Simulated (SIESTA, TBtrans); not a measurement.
# 2 layers of MgO(001) between Fe(100) leads (relaxed at zero bias, lead layers held): electron transport, part 3 of 5

A study of how the conductance of 2 layers of MgO(001) between Fe(100) leads (relaxed at zero bias, lead layers held) changes with the level of theory. The current runs along the third cell vector; the first and last atoms are layers of the leads.

SIESTA 5.4.2 and TBtrans 5.4.2; PBE, numerical atomic orbitals (DZP), PseudoDojo norm-conserving files converted to PSML; other levels are named step by step (the session's first sound run).

So far. Step 2 (Relaxing the channel): The path lists 14 of the run's 15 geometries; the energy of the last one is missing from the table. From the first geometry to the last the energy changes by -0.116 eV. Step 3 (The electrode): SIESTA lists orbital radii in bohr. The longest on the lead's atoms, 6.58 bohr, is 3.48 Å, so two such orbitals overlap up to 6.96 Å; the nearest atoms of layers two apart are 10.11 Å apart.

## (4) The junction at zero bias, case PBE, DZP, periodic

This step: PBE, numerical atomic orbitals (DZP), PseudoDojo norm-conserving files converted to PSML; periodic run of the junction (SIESTA 5.4.2).

System of this step: 2 layers of MgO(001) between Fe(100) leads as built, then relaxed. The cell holds 20 atoms: 16 Fe, 2 O and 2 Mg. Cell: a = 2.830 Å, b = 2.830 Å, c = 27.645 Å, α = 90.0°, β = 90.0°, γ = 90.0°. Regions: left electrode layer, 6 atoms (6 Fe); scattering region, 8 atoms (4 Fe, 2 O and 2 Mg); right electrode layer, 6 atoms (6 Fe). The structure's axis is c.

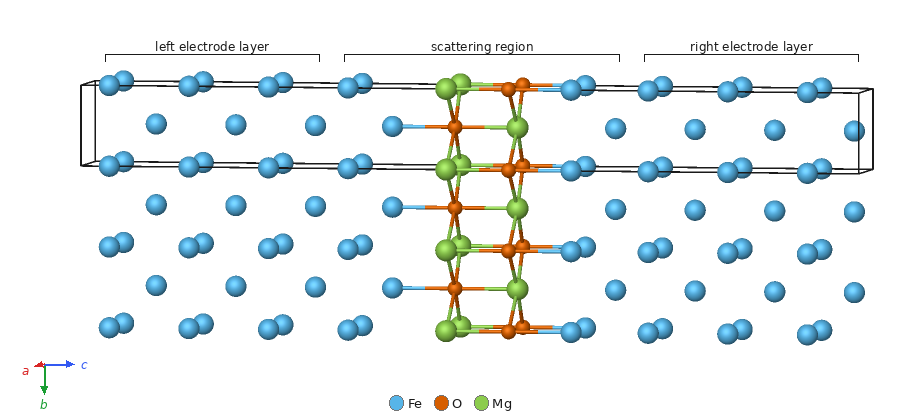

The cell of this step (iron blue, oxygen orange, magnesium green). 1×3×1 cells are drawn. Some periodic images of atoms are drawn too.

The junction runs as a periodic cell, and its Hamiltonian is saved for the transmission.

The input, DEV.fdf:

```
SystemLabel DEV
NumberOfAtoms 20
NumberOfSpecies 3
%block ChemicalSpeciesLabel
  1 26 Fe
  2 8 O
  3 12 Mg
%endblock ChemicalSpeciesLabel
LatticeConstant 1.0 Ang
%block LatticeVectors
  2.830000 0.000000 0.000000
  0.000000 2.830000 0.000000
  0.000000 0.000000 27.645000
%endblock LatticeVectors
AtomicCoordinatesFormat Ang
%block AtomicCoordinatesAndAtomicSpecies
  0.000000 0.000000 0.707500 1
  1.415000 1.415000 2.122500 1
  0.000000 0.000000 3.537500 1
  1.415000 1.415000 4.952500 1
  0.000000 0.000000 6.367500 1
  1.415000 1.415000 7.782500 1
  0.000000 0.000000 9.193637 1
  1.415000 1.415000 10.522327 1
  1.415000 1.415000 12.744628 2
  0.000000 0.000000 12.683281 3
  -0.000000 0.000000 14.899621 2
  1.415000 1.415000 14.962882 3
  0.000000 0.000000 17.122607 1
  1.415000 1.415000 18.451752 1
  0.000000 0.000000 19.862500 1
  1.415000 1.415000 21.277500 1
  0.000000 0.000000 22.692500 1
  1.415000 1.415000 24.107500 1
  0.000000 0.000000 25.522500 1
  1.415000 1.415000 26.937500 1
%endblock AtomicCoordinatesAndAtomicSpecies
%block DM.InitSpin
  1 2.50
  2 2.50
  3 2.50
  4 2.50
  5 2.50
  6 2.50
  7 2.50
  8 2.50
  13 2.50
  14 2.50
  15 2.50
  16 2.50
  17 2.50
  18 2.50
  19 2.50
  20 2.50
%endblock DM.InitSpin
XC.Functional GGA
XC.Authors PBE
PAO.BasisSize DZP
PAO.EnergyShift 0.01 Ry
PAO.SplitNorm 0.15
Mesh.Cutoff 300 Ry
ElectronicTemperature 300 K
Spin polarized
MaxSCFIterations 200
SCF.MustConverge true
SCF.DM.Tolerance 0.0001
SCF.H.Tolerance 0.001 eV
SCF.Mixer.Method Pulay
SCF.Mixer.Weight 0.05
SCF.Mixer.History 10
WriteMullikenPop 1
%block kgrid.MonkhorstPack
  10 0 0 0.0
  0 10 0 0.0
  0 0 2 0.0
%endblock kgrid.MonkhorstPack
%block TS.Elecs
  Left
  Right
%endblock TS.Elecs
%block TS.Elec.Left
  HS ELEC.TSHS
  DM-init bulk
  chemical-potential Left
  semi-inf-direction -A3
  electrode-position 1
  bulk true
  Eta 0.0001 eV
  Out-of-core true
  tbt.Out-of-core false
%endblock TS.Elec.Left
%block TS.Elec.Right
  HS ELEC.TSHS
  DM-init bulk
  chemical-potential Right
  semi-inf-direction +A3
  electrode-position end -1
  bulk true
  Eta 0.0001 eV
  Out-of-core true
  tbt.Out-of-core false
%endblock TS.Elec.Right
%block TS.ChemPots
  Left
  Right
%endblock TS.ChemPots
%block TS.ChemPot.Left
  mu V/2
  contour.eq
    begin
      C-Left
      T-Left
    end
%endblock TS.ChemPot.Left
%block TS.Contour.C-Left
  part circle
  from -110.0 eV + V/2 to -10 kT + V/2
  points 40
  method g-legendre
%endblock TS.Contour.C-Left
%block TS.Contour.T-Left
  part tail
  from prev to inf
  points 10
  method g-fermi
%endblock TS.Contour.T-Left
%block TS.ChemPot.Right
  mu -V/2
  contour.eq
    begin
      C-Right
      T-Right
    end
%endblock TS.ChemPot.Right
%block TS.Contour.C-Right
  part circle
  from -110.0 eV - V/2 to -10 kT - V/2
  points 40
  method g-legendre
%endblock TS.Contour.C-Right
%block TS.Contour.T-Right
  part tail
  from prev to inf
  points 10
  method g-fermi
%endblock TS.Contour.T-Right
TS.Elecs.Neglect.Principal true
TS.Contours.Eq.Pole 2.5 eV
%block TS.Contours.nEq
  neq
%endblock TS.Contours.nEq
%block TS.Contour.nEq.neq
  part line
  from -|V|/2 - 5 kT to |V|/2 + 5 kT
  delta 0.02 eV
  method mid-rule
%endblock TS.Contour.nEq.neq
Diag.ParallelOverK true
SaveElectrostaticPotential true
DM.UseSaveDM true
SolutionMethod diagon
TS.HS.Save true
```

On the command line:

```
OMP_NUM_THREADS=1 mpirun -n 4 siesta DEV.fdf > periodic.scf0.out
```

Log:

```text
[set-up: chosen lines alone; mixer, timer, moment and ruler lines and repeats of a warning are left out throughout]
                           *  WELCOME TO SIESTA  *
reinit: Reading from file DEV.fdf
reinit: System Label: DEV
Semicore shell(s) with  8 electrons included in the valence for Fe
Semicore shell(s) with  8 electrons included in the valence for Mg
# WARNING: This information might be incomplete!
siesta: System type = bulk
initatomlists: Number of atoms, orbitals, and projectors:     20   348   330
redata: Spin configuration                          = collinear
redata: Mesh Cutoff                                 =   300.0000 Ry
redata: Max. number of SCF Iter                     =      200
Total number of electrons:   288.000000
siesta: k-grid: Number of k-points = 116
Attempting to read DM from file... Failed...
InitMesh: MESH = 30 x 30 x 300 = 270000
InitMesh: Mesh cutoff (required, used) =   300.000   310.579 Ry
[...]
iscf     Eharris(eV)        E_KS(eV)     FreeEng(eV)     dDmax    Ef(eV) dHmax(eV)
   scf:    1   -58450.484836   -58632.064585   -58632.119807  0.566849 -2.209921 18.281377
   scf:    2   -58614.179150   -58633.187140   -58633.233280  0.114395 -2.628304 41.616117
   scf:    3   -58350.483652   -58573.974310   -58574.019753  0.286964 -2.745357 81.593353
   scf:    4   -58650.674454   -58649.039591   -58649.088669  0.156084 -3.419018 45.307820
   scf:    5   -58618.708578   -58658.878123   -58658.926733  0.167004 -3.557974 40.233005
   scf:    6   -58664.078936   -58676.398156   -58676.440600  0.201435 -3.996678 23.880878
   scf:    7   -58686.398192   -58682.963326   -58683.006902  0.064078 -4.463804 21.367479
   scf:    8   -58685.367871   -58684.881985   -58684.926516  0.045125 -4.504150 17.588111
   scf:    9   -58688.958825   -58688.076676   -58688.126382  0.043495 -4.498467  4.636680
   scf:   10   -58688.262483   -58688.196335   -58688.246016  0.007949 -4.483115  2.746966
   scf:   11   -58688.274683   -58688.240045   -58688.289725  0.005383 -4.477211  1.956546
   scf:   12   -58688.257874   -58688.259363   -58688.308269  0.009997 -4.466912  2.324589
   scf:   13   -58688.332655   -58688.307106   -58688.354655  0.011123 -4.457108  2.088013
   scf:   14   -58688.244867   -58688.326645   -58688.375081  0.008139 -4.455147  1.252754
   scf:   15   -58688.393308   -58688.377532   -58688.424033  0.009848 -4.445640  0.514832
   scf:   16   -58688.375395   -58688.379323   -58688.425180  0.005013 -4.442345  0.799390
   scf:   17   -58688.392296   -58688.386053   -58688.431683  0.001631 -4.442639  0.640542
   scf:   18   -58688.423156   -58688.404520   -58688.448835  0.006011 -4.441725  0.735255
   scf:   19   -58688.425333   -58688.415743   -58688.459549  0.002959 -4.443566  0.435755
   scf:   20   -58688.423982   -58688.420273   -58688.463830  0.001732 -4.443073  0.239857
   scf:   21   -58688.422437   -58688.421370   -58688.464701  0.000873 -4.443106  0.233269
   scf:   22   -58688.429830   -58688.425471   -58688.467908  0.002734 -4.442171  0.212948
   scf:   23   -58688.427404   -58688.426636   -58688.468869  0.000913 -4.441756  0.050077
   scf:   24   -58688.427806   -58688.427216   -58688.469177  0.000729 -4.440818  0.052020
   scf:   25   -58688.428344   -58688.427786   -58688.469483  0.000788 -4.438530  0.034506
   scf:   26   -58688.428547   -58688.428159   -58688.469616  0.000623 -4.437131  0.027748
   scf:   27   -58688.428158   -58688.428161   -58688.469633  0.000253 -4.436998  0.022127
   scf:   28   -58688.428491   -58688.428326   -58688.469699  0.000537 -4.437055  0.024989
   scf:   29   -58688.428505   -58688.428420   -58688.469736  0.000202 -4.437087  0.010032
   scf:   30   -58688.428474   -58688.428448   -58688.469745  0.000133 -4.436954  0.014000
   scf:   31   -58688.428438   -58688.428443   -58688.469753  0.000088 -4.436939  0.012255
   scf:   32   -58688.428505   -58688.428475   -58688.469763  0.000094 -4.436866  0.007201
   scf:   33   -58688.428458   -58688.428466   -58688.469770  0.000099 -4.436883  0.006611
   scf:   34   -58688.428508   -58688.428486   -58688.469786  0.000325 -4.436760  0.011385
   scf:   35   -58688.428629   -58688.428557   -58688.469805  0.000307 -4.436622  0.012756
   scf:   36   -58688.428743   -58688.428648   -58688.469823  0.000304 -4.436399  0.008169
   scf:   37   -58688.428744   -58688.428696   -58688.469831  0.000193 -4.436290  0.003269
   scf:   38   -58688.428769   -58688.428732   -58688.469836  0.000139 -4.436199  0.002595
   scf:   39   -58688.428777   -58688.428755   -58688.469839  0.000153 -4.436139  0.005781
   scf:   40   -58688.428783   -58688.428769   -58688.469841  0.000062 -4.436129  0.002190
   scf:   41   -58688.428797   -58688.428783   -58688.469842  0.000068 -4.436117  0.001740
   scf:   42   -58688.428815   -58688.428799   -58688.469843  0.000100 -4.436092  0.002986
   scf:   43   -58688.428772   -58688.428785   -58688.469843  0.000051 -4.436145  0.001246
   scf:   44   -58688.428805   -58688.428795   -58688.469844  0.000069 -4.436141  0.001312
   scf:   45   -58688.428785   -58688.428790   -58688.469844  0.000021 -4.436160  0.001151
   scf:   46   -58688.428790   -58688.428790   -58688.469844  0.000021 -4.436165  0.000799
SCF Convergence by DM+H criterion
max |DM_out - DM_in|         :     0.0000210686
max |H_out - H_in|      (eV) :     0.0007987152
SCF cycle converged after 46 iterations
[...]
siesta: E_KS(eV) =           -58688.4288
[...]
Max    0.325375    constrained
[...]
siesta: Final energy (eV):
siesta:  Band Struct. =  -10384.245774
siesta:       Kinetic =   27566.475615
siesta:       Hartree =   24929.290112
siesta:         Edftu =       0.000000
siesta:       Eso     =       0.000000
siesta:    Ext. field =       0.000000
siesta:         Exch. =   -7956.740490
siesta:         Corr. =    -457.999107
siesta:     Bulk bias =       0.000000
siesta:   Exch.-corr. =   -8414.739597
siesta:  Ion-electron =  -79204.431819
siesta:       Ion-ion =  -23565.023100
siesta:       Ekinion =       0.000000
siesta: D3 dispersion =       0.000000
siesta:         Total =  -58688.428790
siesta:         Fermi =      -4.436165
siesta: Atomic forces (eV/Ang):
siesta:      1    0.000000    0.000000   -0.053941
siesta:      2    0.000000    0.000000    0.019930
siesta:      3    0.000000    0.000000   -0.046779
siesta:      4   -0.000000   -0.000000   -0.019246
siesta:      5   -0.000000    0.000000   -0.131737
siesta:      6   -0.000000    0.000000   -0.324224
siesta:      7   -0.000000   -0.000000    0.045936
siesta:      8    0.000000   -0.000000    0.025117
siesta:      9   -0.000000   -0.000000    0.065155
siesta:     10   -0.000000    0.000000    0.107063
siesta:     11   -0.000000   -0.000000   -0.060392
siesta:     12   -0.000000   -0.000000   -0.108500
siesta:     13    0.000000    0.000000   -0.015700
siesta:     14   -0.000000   -0.000000   -0.053777
siesta:     15    0.000000   -0.000000    0.325375
siesta:     16    0.000000    0.000000    0.133069
siesta:     17   -0.000000    0.000000    0.020041
siesta:     18   -0.000000   -0.000000    0.046799
siesta:     19   -0.000000   -0.000000   -0.019903
siesta:     20   -0.000000   -0.000000    0.053895
siesta: ----------------------------------------
siesta:    Tot    0.000000    0.000000    0.008181
[...]
WARNING: BASIS_ENTHALPY and BASIS_HARRIS_ENTHALPY files are deprecated. They will be removed in future releases.
[...]
Mulliken Atomic Populations:
Atom #   charge [q] valence [e]      Sz [e]  Species
     1    -0.000251   16.000251    2.202546  Fe
     2    -0.000955   16.000955    2.218215  Fe
     3    -0.000347   16.000347    2.238246  Fe
     4     0.000465   15.999535    2.254609  Fe
     5    -0.007640   16.007640    2.294822  Fe
     6     0.024707   15.975293    2.403275  Fe
     7    -0.100900   16.100900    2.362507  Fe
     8     0.148006   15.851994    2.975486  Fe
     9    -0.938503    6.938503    0.038521  O
    10     0.875855    9.124145   -0.056492  Mg
    11    -0.938715    6.938715    0.038500  O
    12     0.875140    9.124860   -0.056544  Mg
    13     0.147760   15.852240    2.974991  Fe
    14    -0.100481   16.100481    2.362284  Fe
    15     0.024548   15.975452    2.402735  Fe
    16    -0.007613   16.007613    2.294646  Fe
    17     0.000477   15.999523    2.254651  Fe
    18    -0.000347   16.000347    2.238202  Fe
    19    -0.000946   16.000946    2.218225  Fe
    20    -0.000260   16.000260    2.202487  Fe
-------------------------------------------
 Total    -0.000000               37.861911
[...]
Job completed
Job completed
```

The job ended after 12 min (4 MPI ranks of Intel Xeon Platinum 8259CL at 2.50GHz (Skylake/Cascade Lake), shared host; peak memory 1.1 GiB).

Numbers from this step:

- free energy: -58688.4698 eV
- Fermi energy: -4.436 eV
- orbitals: 348

Mulliken moment by atom:

| atom | Mulliken moment (μB) |
| --- | --- |
| Fe1 | 2.20 |
| Fe2 | 2.22 |
| Fe3 | 2.24 |
| Fe4 | 2.25 |
| Fe5 | 2.29 |
| Fe6 | 2.40 |
| Fe7 | 2.36 |
| Fe8 | 2.98 |
| O9 | 0.04 |
| Mg10 | -0.06 |
| O11 | 0.04 |
| Mg12 | -0.06 |
| Fe13 | 2.98 |
| Fe14 | 2.36 |
| Fe15 | 2.40 |
| Fe16 | 2.29 |
| Fe17 | 2.25 |
| Fe18 | 2.24 |
| Fe19 | 2.22 |
| Fe20 | 2.20 |

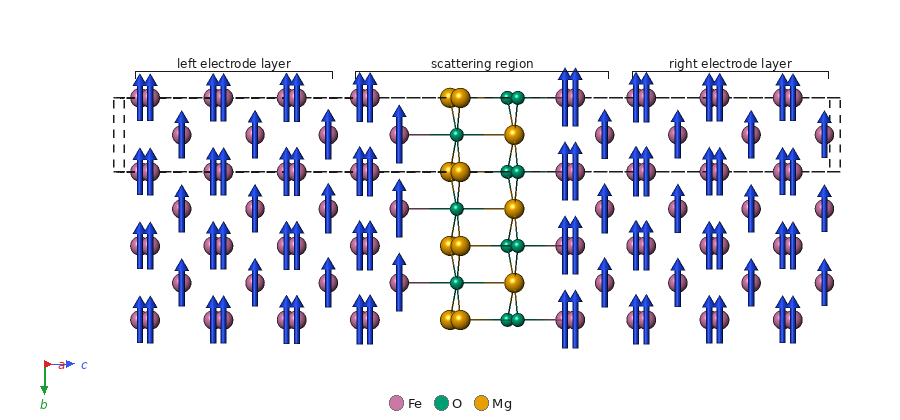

Mulliken moment as arrows, the longest 2.98 μB. Up and down stand for the sign. Arrows give size and sign along the axis of quantisation, drawn up and down the page. 1×3×1 cells are drawn. Some periodic images of atoms are drawn too.

The potential energy less E_F, planar mean oscillates, so the rows of the table below give means over windows of 1.43 Å about each position, cut where the curve ends. Its first 14 maxima inside the range that stand out by 2 % of the span (Å: eV): 1.4: -5.95, 2.9: -5.93, 4.2: -5.89, 5.6: -5.96, 7.1: -5.94, 8.5: -6.12, 9.9: -7.57, 11.6: -1.32, 13.8: -0.963, 16.0: -1.33, 17.8: -7.56, 19.2: -6.13, 20.5: -5.94, 22.0: -5.96. Its first 14 minima: 0.7: -22.5, 2.1: -22.6, 3.5: -22.5, 5.0: -22.6, 6.4: -22.6, 7.7: -22.5, 9.2: -22.9, 10.5: -23.0, 12.7: -21.4, 14.9: -21.4, 17.1: -23.0, 18.4: -22.9, 19.9: -22.5, 21.3: -22.6.

Electrostatic, planar mean. The potential energy less E_F, planar mean by z; means over each step:

| z (Å) | potential energy less E_F, planar mean (eV) |
| --- | --- |
| 0.71 | -13.3 |
| 2.15 | -13.3 |
| 3.58 | -13.3 |
| 5.01 | -13.3 |
| 6.44 | -13.3 |
| 7.87 | -13.4 |
| 9.30 | -13.9 |
| 10.73 | -12.6 |
| 12.16 | -9.33 |
| 13.59 | -5.16 |
| 15.02 | -12.5 |
| 16.45 | -7.85 |
| 17.88 | -15.1 |
| 19.31 | -13.6 |
| 20.74 | -13.4 |
| 22.17 | -13.4 |
| 23.60 | -13.4 |
| 25.03 | -13.4 |
| 26.46 | -13.4 |

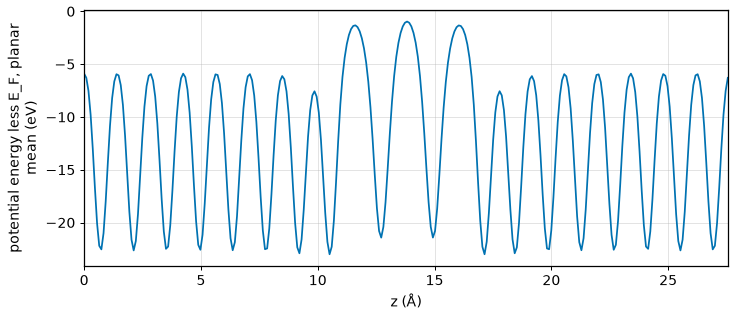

Potential energy less E_F, planar mean against z.

This run is periodic; the leads' self-energies come in only at the next step.

[end of part 3 of 5]

[Logs are printed without paths, hosts, clocks, repeated set-up lines and the standing remarks that a program may print on its own settings, such as how far it seeks lower states.]

[Hosts, paths, dates, database ids (printed as entryN), source tags and the programs' standing remarks are cut or masked in the printed files.]

[The hand estimate by Mott's formula is printed only where it lies within 25 % of the full integral.]
